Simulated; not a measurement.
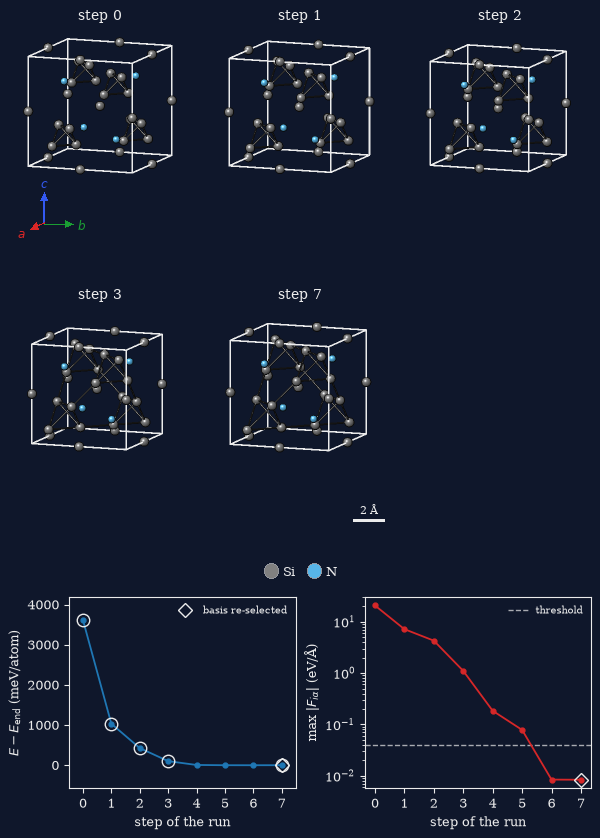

Frames of a relaxation of solid Si$_{5}$N (a generated structure, set up in F-43m) (coarse preliminary run), marked on the history of the run. Style: ball-and-stick. Shown: the conventional cell (4 times the calculation's cell), slightly off an axis. Lengths and directions refer to the drawn axes.

Computed with an electronic-structure code, DFT PBE, scalar-relativistic, plane waves, PAW.

Input file:
```yaml
crystal:
  lattice:
    - [0.0, 3.68814817, 3.68814817]
    - [3.68814817, 0.0, 3.68814817]
    - [3.68814817, 3.68814817, 0.0]
  atoms:
    - { symbol: Si, position: [0.16540643, 0.16540643, 0.16540643] }
    - { symbol: Si, position: [0.16540643, 0.16540643, 0.50378072] }
    - { symbol: Si, position: [0.16540643, 0.50378072, 0.16540643] }
    - { symbol: Si, position: [0.50378072, 0.16540643, 0.16540643] }
    - { symbol: Si, position: [0.5, 0.5, 0.5] }
    - { symbol: "N", position: [0.75, 0.75, 0.75], spin: 1.0 }
basis:
  ecutwfc: 420
kpoints:
  mp_grid: { grid: [4, 4, 4] }
hamiltonian:
  xc: pbe
scf:
  occupations: { method: gaussian, width: 0.1 }
  lower_state_search: "off"
output:
  forces: true
  stress: true
  eigenvalues: true
  populations: true
magnetization:
  spin_polarized: true
relax:
  adjacent_minimum: "off"
  f_tol: 0.04
  max_steps: 70
  cell: { stress_tol: 0.4 }
```

Run as
```bash
dft run input.yaml --threads 1 --pin off --max-ram 2560MiB --backend cpu --events-out ev --progress --plain --runs-dir out
```

### Describe the path.

After 6 accepted moves (7 points after the start) the energy has fallen by 3617 meV per atom. The largest force component goes from 21 to 0.0084 eV/Å. The pressure goes from 71.92 to −0.13 GPa. At 1 point the geometry stayed and the basis and grid were re-selected for the new cell (energy shift of 0.9 meV per atom at most each time). The largest moves relative to the cell, 0.50 Å, are those of Si1, Si2, Si3 and Si4. Si1 goes along [−1 1 −1]. N stays in place. The volume changes by −15.0 %, with a = b = c 7.376 → 6.988 Å (−5.3 %). Some distances before and after: Si1–Si2 3.451 → 2.456 Å, Si1–Si2 (another image) 1.765 → 2.485 Å. New near contacts form, among them: Si1–Si2 (3.45 → 2.46 Å), Si1–Si3 (3.45 → 2.46 Å), Si1–Si4 (3.45 → 2.46 Å), Si2–Si3 (3.45 → 2.46 Å). The space group stays F-43m (No. 216). The program noted that the starting moments weren't kept. The run may lie on a higher electronic state than the lowest, so the end point isn't shown to be the ground-state structure. Energy changes below include the shifts from bases selected anew. From step 0 to 1: Si atoms move most (0.19 Å), volume −6.4 %, energy −2585 meV per atom. From step 1 to 2: Si atoms move most (0.12 Å), volume −9.7 %, energy −605 meV per atom. From step 2 to 3: Si atoms move most (0.15 Å), volume −11.7 %, energy −325 meV per atom. From step 3 to 7: Si atoms move most (0.04 Å), volume +14.0 %, energy −101 meV per atom.

Cost: the PBE cell relaxation behind this (6 atoms in its input) took 67 s (wall time) on one thread of Intel Xeon at 2.7 GHz, with a peak memory of 0.37 GiB. The host was shared with other jobs. The program was a development build.
